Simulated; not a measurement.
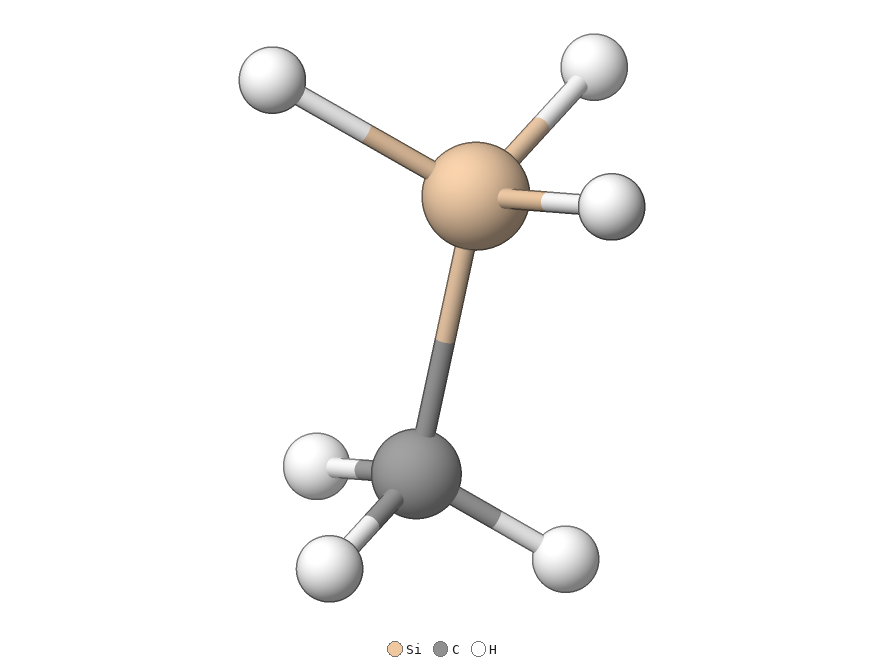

The geometry was computed by an optimisation with PBE0-D4/def2-TZVP. Level of theory: RKS PBE0-D4/def2-TZVP.

What does the calculation give?

The species is CH₆Si.
- dipole moment: 0.83 D
- harmonic zero-point energy: 159.8 kJ/mol
- dispersion correction: −8.1 kJ/mol

Time and hardware: the PBE0-D4/def2-TZVP vibrational analysis behind this (8 atoms in its input) took 11 s on 8 threads of Arm Neoverse V2. The host was shared, and the program was a development build.
